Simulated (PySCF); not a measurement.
C5H13F2NSi2

```
atom    x (Å)    y (Å)    z (Å)
   N   3.5637  -1.0383  -0.1725
  Si   3.4436   0.6602   0.0724
  Si   1.2965   1.2266  -0.5642
   C   0.0684   0.1987   0.5431
   F   0.3771  -1.1434   0.4277
   F   0.3608   0.4804   1.8645
   C  -1.4119   0.4087   0.3115
   C  -2.3935  -0.5305   1.0398
   C  -3.1303  -0.7592  -0.2877
   C  -1.9671  -0.0853  -1.0333
   H   2.8153  -1.6356   0.1427
   H   4.4476  -1.5046  -0.0459
   H   3.7541   1.1270   1.4375
   H   4.4555   1.2372  -0.8190
   H   0.8475   0.9336  -1.9309
   H   0.8783   2.6063  -0.2866
   H  -1.6218   1.4628   0.4980
   H  -2.9693  -0.0826   1.8461
   H  -1.9007  -1.4274   1.4093
   H  -3.3266  -1.7961  -0.5502
   H  -4.0569  -0.1935  -0.3581
   H  -2.2322   0.6859  -1.7528
   H  -1.3028  -0.8041  -1.5085
```

Geometry: GFN2-xTB.

All numbers below come from PBE0/pcSseg-1, SCF density, gas phase, non-relativistic (PySCF).

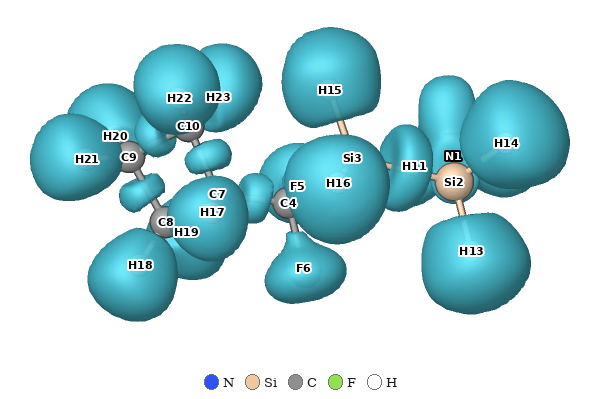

Figure 1. Isosurface of the electron localisation function at 0.75 (cyan), seen from one side. Only the valence region is drawn (cores and ρ < 0.01 e/Å³ removed).

Where are the electrons localised?

Answer. The surface consists of five regions between bonded C–C atoms (shared pairs), one region between bonded C–Si atoms (shared pairs), one region between bonded Si–Si atoms (shared pairs), eleven regions around hydrogen nuclei, two regions on F in which the atom's valence shell and bonds are merged and one joined region spread over several atoms (H, N), in which their bonds and any lone pairs are merged. Along the contacts the grid gives the following. C–F (1.38 Å): the ELF peaks at about 0.85 between the atoms, as expected for a shared but strongly polarised pair. C–C (1.51 Å): the ELF peaks at about 0.95 between the atoms; a covalent bond.

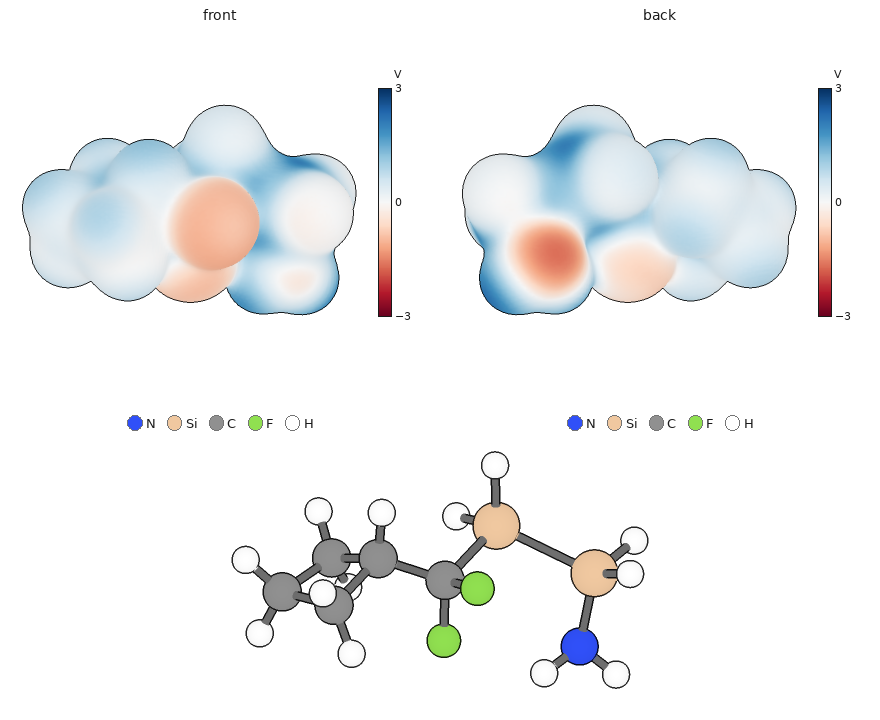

Figure 2. The molecular electrostatic potential painted on the density surface at 0.004 e/bohr³, seen from the front and from behind; red is negative and blue positive. The bare structure is drawn below in the same view.

Which sites attract a positive test charge, and which a negative one?

Answer. A positive charge is drawn to the negative regions and a negative charge to the positive ones. The most negative region (about −1.6 V) lies over N1, the most positive (about +2.0 V) over Si2, Si3 and H12. N1 is a likely acceptor of a hydrogen bond.

Run time: the PBE0/pcSseg-1 NMR shielding run behind this (23 atoms in its input) took 81 s of wall time on one thread of Arm Neoverse V2, with a peak memory of 1.1 GiB. The host was shared, so the time is rough.
